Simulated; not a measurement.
# PbW: a trial structure relaxed, part 2 of 2

The task: take a trial cell of PbW to zero force and stress.

DFT PBE, scalar-relativistic, plane waves, PAW. The steps go on from the part before.

## Step 4: Full relaxation

The end of the coarse run is made exact in the group found at a tolerance of 0.06 Å and reduced to its primitive cell.

Contents of input.yaml:

```yaml
crystal:
  lattice:
    - [0.0, 3.1594312891, 3.1594312891]
    - [3.1594312891, 0.0, 3.1594312891]
    - [3.1594312891, 3.1594312891, 0.0]
  atoms:
    - { symbol: Pb, position: [0.75, 0.75, 0.75] }
    - { symbol: W, position: [0.0, 0.0, 0.0] }
basis:
  ecutwfc: 420
kpoints:
  mp_grid: { grid: [16, 16, 16] }
hamiltonian:
  xc: pbe
scf:
  occupations: { method: gaussian, width: 0.1 }
output:
  forces: true
  stress: true
  eigenvalues: true
  write_density: true
  write_potential: true
  elf: true
  volumetric_format: npy
relax:
  adjacent_minimum: "off"
  f_tol: 0.01
  max_steps: 80
  cell: { stress_tol: 0.05 }
```

Launch:

```
> dft run input.yaml --threads 1 --pin off --max-ram 2560MiB --backend cpu --events-out ev --progress --plain --runs-dir out
```

What it wrote, shortened:

```text
Warning: RAYON_NUM_THREADS=1 ignored (pool sized by the plan → 1); use --threads N
[...]
Pseudopotentials: kind: paw
Pseudopotential: Pb, paw, valence charge 14, recommended cutoff 420 eV (normal), Pb.paw
Pseudopotential: W, paw, valence charge 14, recommended cutoff 420 eV (normal), W.paw
Functional definition: PBE
[...]
Crystal: 2 atoms, lattice volume = 63.075 Å³
Basis set: ecut = 420 eV, 1243 PW (Γ), exchange–correlation on 60×60×60 points (8 copies of the dense FFT grid, shifted against one another)
Bands: 18, of which v1, the nominal top of the filled ones, is band 14 counted from 1 (13 counted from 0)
Symmetry: 24 space group operations
Space group: F-43m (ITA 216), of the structure as read, at distance tolerance 4.0e-5 Å
k-points: 145 of 4096 (time reversal used)
[...]
  atom   1  Pb     0.00000000    -0.00000000     0.00000000
  atom   2  W     -0.00000000     0.00000000     0.00000000
[...]
--- Stress (GPa, compression-positive) ---
       -0.005411       0.000000      -0.000000
        0.000000      -0.005411      -0.000000
       -0.000000      -0.000000      -0.005411
  P = ⅓ Tr σ = -0.0054 GPa (-0.054 kbar)
--- Band table (eV; the first three rows and the last of 145) ---
  k-point 0: bands = ["-64.6792", "-28.9360", "-28.9360", "-28.9360", "-6.8896", "-6.8896", "-6.8896", "-6.8262", "-6.8262", "-0.3094", "7.4863", "7.4863", "7.4863", "9.4491", "9.4491", "12.5508", "16.0431", "16.0431"]
[...]
--- Relaxed structure (1 steps of the walk, 1 accepted, 1 SCFs on fresh bases) ---
  F+E_penalty+E_count = -22285.99789817 eV   max|allowed force component| = 2.961e-16 eV/Å   (the final SCF, on the basis selected at the relaxed cell)
  cell:  # Å, volume = 63.0749 Å³
    - [0.0, 3.1594312891, 3.1594312891]
    - [3.1594312891, 0.0, 3.1594312891]
    - [3.1594312891, 3.1594312891, 0.0]
  atoms:
    - { symbol: Pb, position: [0.75, 0.75, 0.75] }
    - { symbol: W, position: [0.0, 0.0, 0.0] }
```

Run time: 31 s. Hardware: 1 thread of Arm Neoverse V2, shared host; peak memory 0.48 GiB.

Relaxation path:

| step | E - E(step 1) (eV/cell) | largest force component (eV/Å) | pressure (GPa) | volume (Å³) |
| --- | --- | --- | --- | --- |
| 1 | 0.0000 | 0.0000 | -0.01 | 63.07 |
| 2 | 0.0000 | 0.0000 | -0.01 | 63.07 |

Step 1 is the start. Step 2 repeats the geometry before it on a plane-wave basis chosen anew for that cell, so its energy need not be comparable with the rows above.

Lengths and angles in the start's conventional setting:

|  | before | after | change |
| --- | --- | --- | --- |
| a (Å) | 6.319 | 6.319 | 0.0 % |
| b (Å) | 6.319 | 6.319 | 0.0 % |
| c (Å) | 6.319 | 6.319 | 0.0 % |
| volume (Å³/atom) | 31.54 | 31.54 | 0.0 % |
| shortest distance (Å) | 2.736 | 2.736 | 0.0 % |
| space group (0.01 Å) | F-43m | F-43m | same |

The run keeps the 24 symmetry operations of the start, so it could not have lowered the symmetry.

Axes a, b and c in the maps are those of this run's conventional cell (a, b, c = 6.319, 6.319, 6.319 Å).

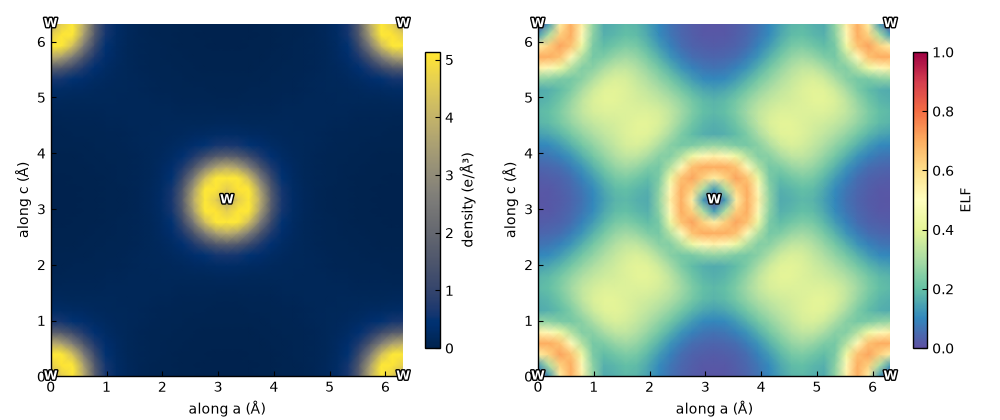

Density (left) and ELF (right) in a lattice plane of the grid's cell (edges 6.32 and 6.32 Å, at 0.000 of the third edge), which holds W. Only atoms in the plane are labelled. Both are smooth fields of the valence electrons: close to the nuclei they are not physical.

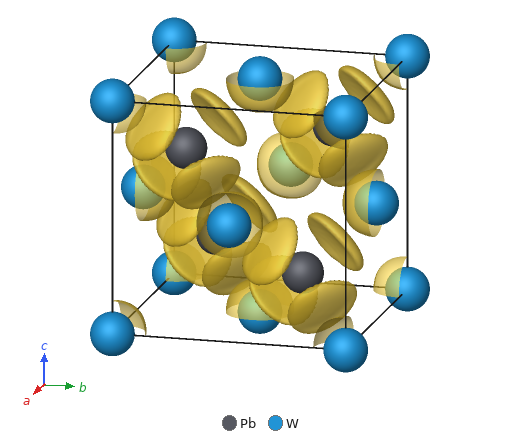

Surface of ELF = 0.41, drawn in one cell.

The highest ELF values outside the cores: 0.47 on the W–Pb line, 1.4 Å from W.

## Step 5: A further run, with the input changed

Changes to input.yaml since step 4:

```diff
@@ -16,14 +16,7 @@
   occupations: { method: gaussian, width: 0.1 }
+  max_iter: 50
 output:
   forces: true
+  eigenvalues: true
   stress: true
-  eigenvalues: true
-  write_density: true
-  write_potential: true
-  elf: true
-  volumetric_format: npy
-relax:
-  adjacent_minimum: "off"
-  f_tol: 0.01
-  max_steps: 80
-  cell: { stress_tol: 0.05 }
+total_charge: -4
```

Launch:

```
> dft run input.yaml --threads 1 --pin off --max-ram 2560MiB --backend cpu --events-out ev --progress --plain --runs-dir out
```

What it wrote, shortened:

```text
Warning: RAYON_NUM_THREADS=1 ignored (pool sized by the plan → 1); use --threads N
[...]
[... 4 set-up lines as earlier in the session ...]
[...]
Crystal: 2 atoms, lattice volume = 63.075 Å³
Basis set: ecut = 420 eV, 1243 PW (Γ), exchange–correlation on 60×60×60 points (8 copies of the dense FFT grid, shifted against one another)
Bands: 20, of which v1, the nominal top of the filled ones, is band 16 counted from 1 (15 counted from 0)
[... 2 set-up lines as earlier in the session ...]
k-points: 145 of 4096 (time reversal used)
[...]
SCF iter   1: F=—  HF=-22279.584416 eV  |F-HF|=—  |Δ(HF+E_count)|=         —  Δρ=3.35e-1  dr2=1.12e2  ethr=1.77e-3  ⟨swp⟩=6.4  Hψ=16080  notcnv=0
[...]
SCF iter   8: F=-22244.406258 eV  HF=-22244.406258 eV  |F-HF|=2.17e-8  |Δ(HF+E_count)|=   1.84e-7  Δρ=5.68e-6  dr2=2.98e-8  ethr=3.13e-10  ⟨swp⟩=7.4  Hψ=18934  notcnv=0
[...]
SCF converged after 8 iterations
Free energy (F): -22244.406258 eV
[...]
E sigma→0 (E₀):  -22244.401788 eV
Entropy (-TS):   -0.008940 eV (-4.470 meV/atom)
Fermi energy:    11.655975 eV
[...]
--- Forces (eV/Å), atoms counted from 1 ---
  atom   1  Pb     0.00000000    -0.00000000    -0.00000000
  atom   2  W      0.00000000    -0.00000000    -0.00000000
[...]
--- Stress (GPa, compression-positive) ---
      -11.957135      -0.000000       0.000000
       -0.000000     -11.957135      -0.000000
        0.000000      -0.000000     -11.957135
  P = ⅓ Tr σ = -11.9571 GPa (-119.571 kbar)
--- Band table (eV; the first three rows and the last of 145) ---
  k-point 0: bands = ["-61.4704", "-25.9841", "-25.9841", "-25.9841", "-7.6180", "-7.6180", "-7.6180", "-7.5832", "-7.5832", "-1.0866", "7.8326", "7.8326", "7.8326", "10.7055", "10.7055", "11.2590", "15.3366", "15.3366", "15.3366", "16.2855"]
[...]
```

It took 19 s on 1 thread of Arm Neoverse V2, shared host; peak memory 0.46 GiB.

## Step 6: A look at that input

This run ends as converged. Convergence says nothing about whether the input makes sense.

The suspect setting: total_charge is -4. The typed charge changes the electron count, so this is no longer the system that was meant.

The way back: delete total_charge (the default then holds).

| run | ending | energy change | pressure (GPa) | gap (eV) | force (eV/Å) | cycles | time |
| --- | --- | --- | --- | --- | --- | --- | --- |
| step 4 | converged | - | 0.0 | 0.00 | 0.00 | - | 31 s |
| altered | converged | not comparable | -12.0 | 0.00 | 0.00 | 8 | 19 s |

After a change of charge the difference of the totals has no physical meaning; the pressure goes from 0.0 to -12.0 GPa. A charged periodic cell is neutralised by a uniform background, so its energy and pressure also depend on the cell's size.

## Step 7: Summary of results

This closing draws on all 2 parts. Changes of volume or cell count from the first structure of part 1.

| quantity | value |
| --- | --- |
| symmetry at the end (tolerance 0.05 Å) | space group F-43m (No. 216) |
| conventional cell | a = 6.319 Å, b = 6.319 Å, c = 6.319 Å, α = 90.00°, β = 90.00°, γ = 90.00° |
| volume | 31.54 Å³/atom |
| energy over the elements | +2.63 eV/atom |
| gap on the mesh | none (metal) |

What this shows: The space group F-43m (No. 216) is kept, and the volume per atom grows by 24.4 % from the first guess. The formation energy is positive, so the separate elements lie lower. No finished test with a distortion of lower symmetry is shown, so the end may be a saddle point. Spin-orbit coupling is left out for Pb, W.
